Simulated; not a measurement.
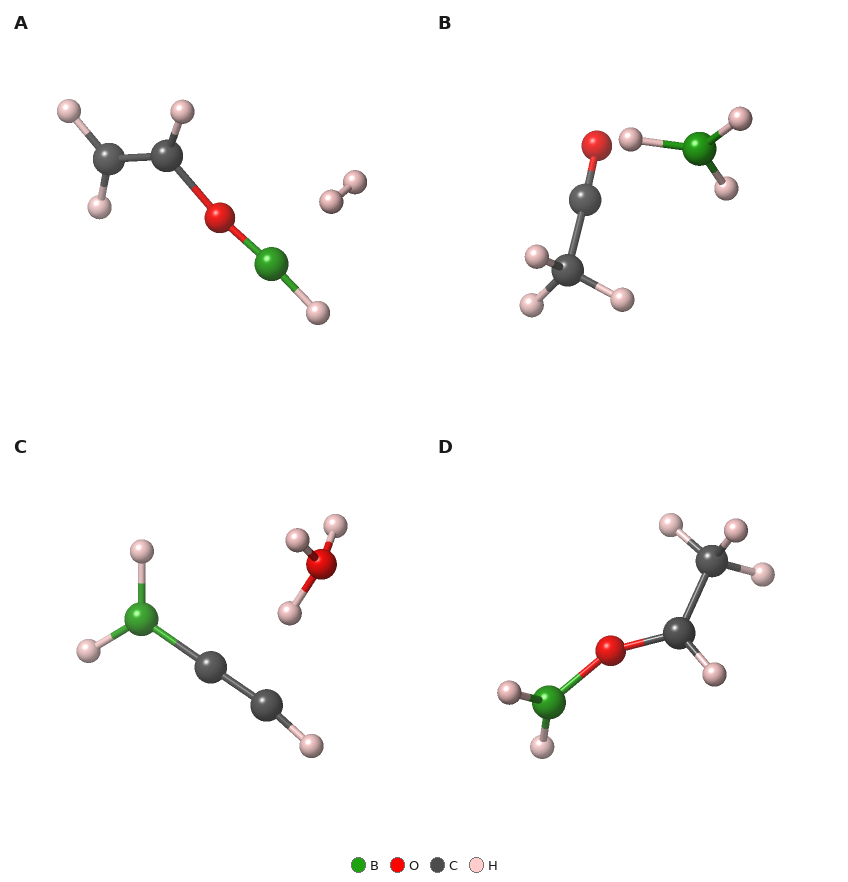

4 stationary structures of one formula. Charge +1, singlet. Geometries: PBE0-D4/def2-TZVP. Electronic energies: r2SCAN-D4/def2-TZVPP, without zero-point energy. No frequency run is at hand to confirm each as a minimum. Each is one conformer, not always the lowest.

> Which structure is the most stable?

D is lowest; A lies 1.367 eV above it, B lies 1.868 eV above it, C lies 2.274 eV above it.

Run times: 4 timed runs behind this (r2SCAN-D4/def2-TZVPP; inputs of 10 atoms) needed 4.5 to 5.5 s of wall time each, on 2 threads of Arm Neoverse V2. The hosts were shared, and the program was a development build.
